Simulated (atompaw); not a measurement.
## Pseudopotential generation, with input and output: Sm

- system: samarium (Sm, Z = 62), core [Kr] 4d10 5s2, reference valence 4f6 5p6 5d0 6s1 6p1, valence charge 14.
- method: PAW (atompaw) potential, PBE, scalar-relativistic, made with atompaw 4.2.0.5

### Input file
```
Sm 62
GGA-PBE scalarrelativistic loggrid 2001 logderivrange -4 5 226
6 6 5 4 0 0
6 0 1
6 1 1
5 2 0
4 3 6
0 0 0
c
c
c
c
c
v
c
c
c
v
v
c
c
v
v
3
3.00 2.85 2.40 2.40
y
3.95
n
n
y
0.35
n
y
0.25
n
custom rrkj gramschmidtortho sinc
bessel
3.00
3.00
1.90
3.00
3.00
3.00
0.75
0.75
```

The lines that ask for output files, and the closing END, are left off the end of the input.

Hardware: 1 CPU thread, shared host.

Command:
```bash
atompaw < Sm.input > Sm.log
```

### Output
```
 Completed calculations for Sm (AE)

 Exchange-correlation type: GGA, Perdew-Burke-Ernzerhof

 Radial integration grid is logarithmic
 r0 =   1.0892634E-04 h =   6.7534333E-03   n =      2001 rmax =   8.0000000E+01

 Scalar relativistic calculation

 AEatom converged in  39 iterations
   nz     =  62.00
   delta  =       4.913008643745E-14

 All Electron Orbital energies:
  n  l      occupancy      energy
  1  0      2.0000000E+00 -3.4310291E+03
  2  0      2.0000000E+00 -5.6073776E+02
  3  0      2.0000000E+00 -1.2292659E+02
  4  0      2.0000000E+00 -2.4500198E+01
  5  0      2.0000000E+00 -3.2772645E+00
  6  0      1.0000000E+00 -3.1547099E-01
  2  1      6.0000000E+00 -5.0017655E+02
  3  1      6.0000000E+00 -1.0399778E+02
  4  1      6.0000000E+00 -1.8281244E+01
  5  1      6.0000000E+00 -1.8033836E+00
  6  1      1.0000000E+00 -1.3115811E-01
  3  2      1.0000000E+01 -7.8385575E+01
  4  2      1.0000000E+01 -9.5594892E+00
  5  2      0.0000000E+00 -1.9440623E-01
  4  3      6.0000000E+00 -2.7504448E-01

 Total energy
   Total                    :   -20854.24579683577394

 ---
 Completed calculations for Sm (SC)

 Exchange-correlation type: GGA, Perdew-Burke-Ernzerhof

 Radial integration grid is logarithmic
 r0 =   1.0892634E-04 h =   6.7534333E-03   n =      2001 rmax =   8.0000000E+01

 Scalar relativistic calculation

 SCatom converged in   4 iterations
   nz     =  62.00
   delta  =       9.344606973003E-15

 Valence Electron Orbital energies:
  n  l      occupancy      energy
   6  0      1.0000000E+00 -3.1547099E-01
   5  1      6.0000000E+00 -1.8033836E+00
   6  1      1.0000000E+00 -1.3115812E-01
   5  2      0.0000000E+00 -1.9440623E-01
   4  3      6.0000000E+00 -2.7504448E-01

 Total energy
   Total                    :   -20854.24579683526099
   Valence                  :     -565.31009480590330

 PAW parameters:
       lmax =            3
         rc =    3.0036347465589861
        irc =         1515
   rc_shape =    2.8649398313426366
    rc_vloc =    2.4035595497270434
    rc_core =    2.4035595497270434
   Vloc: truncated form - Vps(r)=A.sin(qr)/r for r<rc
   Projector type: RRKJ pseudization + Gram-Schmidt ortho.
   Sinc^2 compensation charge shape zeroed at   2.8649E+00

 Number of basis functions     8
 No.   n  nodes  l      Energy         Cp coeff         Occ
  1    6    5    0   -0.3154710E+00  0.1000000E+01  0.1000000E+01
  2  999    6    0    0.3950000E+01  0.5484412E+00  0.0000000E+00
  3    5    3    1   -0.1803384E+01  0.1000000E+01  0.6000000E+01
  4    6    4    1   -0.1311581E+00  0.4488806E+00  0.1000000E+01
  5    5    2    2   -0.1944062E+00  0.1000000E+01  0.0000000E+00
  6  999    3    2    0.3500000E+00  0.4197203E-02  0.0000000E+00
  7    4    0    3   -0.2750445E+00  0.1000000E+01  0.6000000E+01
  8  999    1    3    0.2500000E+00  0.8123745E-02  0.0000000E+00

 Eigenvalues of overlap operator (in the basis of projectors):
    1       -9.95205041E-02
    2        3.00990274E-01
    3        3.16645122E-01
    4        4.22149206E-01
    5        3.66469359E+00
    6        4.43089226E+00
    7        1.01203106E+01
    8        1.78926432E+01

The overlap operator has at least one negative eigenvalue!
It might be not positive definite...
Program is stopping.
This probably means that your projectors are too similar
or that your PAW basis is incomplete.
Advice: try to change your input parameters (f.i. : reference energies).
```

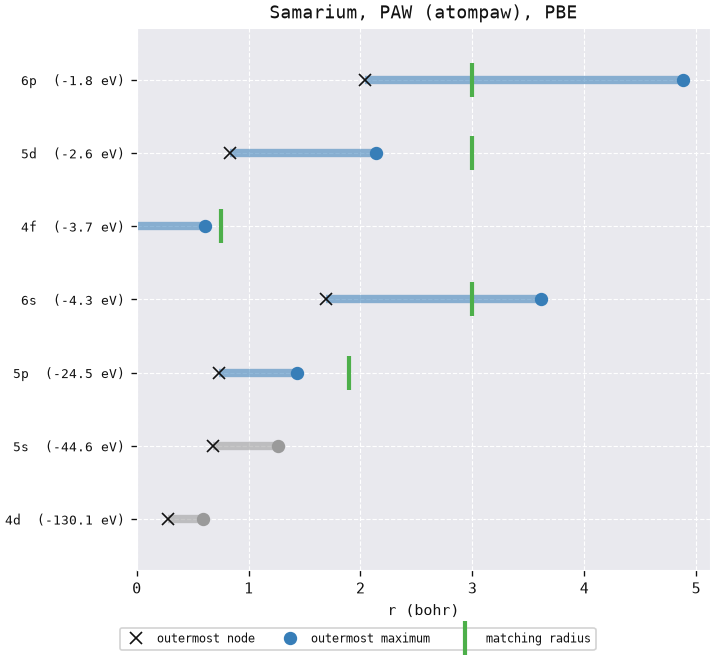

Outer shells of the all-electron reference atom: each bar runs from the outermost node (or the nucleus) to the outermost maximum of u(r); the tick is the radius chosen for the pseudo-wave. Shells without a tick have no pseudo-wave of their own. Levels, nodes and maxima are from ld1.x, scalar-relativistic.

- Radii against the shells: 5p: 1.90 bohr, outside the maximum; 6s: 3.00 bohr, between node and maximum; 4f: 0.75 bohr, outside the maximum; 5d: 3.00 bohr, outside the maximum; 6p: 3.00 bohr, between node and maximum.

### What the run reported

| quantity | value |
| --- | --- |
| outcome | ended with an error |
| wall time | 9.6 s |

### Diagnosis

The generator stopped with the message “atompaw: The overlap operator has at least one negative eigenvalue!”. In words: the overlap operator built from these waves and projectors is not positive definite.
